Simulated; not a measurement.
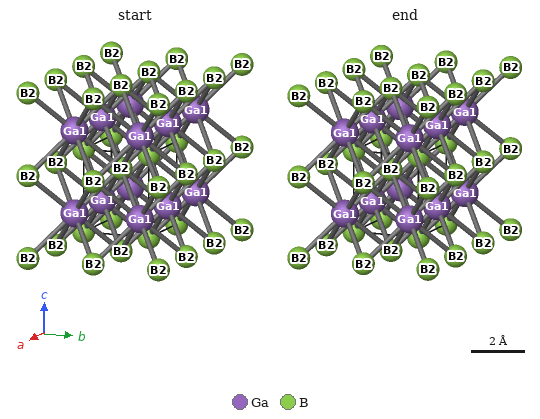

The structure of solid GaB (a generated structure, set up in P4/mmm) before (left) and after (right) a relaxation, at one scale.

Style: ball-and-stick. Shown: the cell of the calculation, repeated 3 × 2 × 2 with one cell outlined, slightly off an axis.

The run lets cell and atoms move.

Level of theory: Kohn-Sham DFT of a periodic cell, PBE0, built-in PAW.

The input:
```yaml
crystal:
  lattice:
    - [2.71824, 0.0, 0.0]
    - [0.0, 2.71824, 0.0]
    - [0.0, 0.0, 3.23621]
  atoms:
    - { symbol: Ga, position: [0.5, 0.5, 0.5] }
    - { symbol: B, position: [0.0, 0.0, 0.0] }
hamiltonian:
  xc: pbe0
  pseudopotentials: { kind: paw }
kpoints:
  mp_grid: { grid: [5, 5, 4] }
scf:
  occupations: { method: fermi_dirac, width: 0.05 }
output:
  forces: true
  stress: true
  eigenvalues: true
relax:
  f_tol: 0.01
  max_steps: 40
  cell: { stress_tol: 0.05 }
```

What changed between the two?

Answer. Over 4 accepted moves (5 points after the start) the energy falls by 8.1 meV per atom. All forces vanish by symmetry, so only the cell relaxes. The pressure goes from −4.66 to −0.02 GPa. At 1 point the geometry stayed and the basis and grid were re-selected for the new cell (energy shift of 0.6 meV per atom at most each time). No atom moves by more than 0.005 Å relative to the cell. Cell: a = b 2.718 → 2.689 Å (−1.1 %), c 3.236 → 3.173 Å (−1.9 %). Volume −4.0 %. Some distances before and after: Ga1–B2 2.513 → 2.477 Å. The space group stays P4/mmm (No. 123).

Limits of the set-up: the k-point mesh is coarse for a cell with partly filled bands.

Timing: the PBE0 cell relaxation behind this (2 atoms in its input) needed 58 s of wall time on one NVIDIA H100 GPU, with 2 threads of AMD EPYC 7R13 (Zen 3). The host was shared with other jobs. The program was a development build.
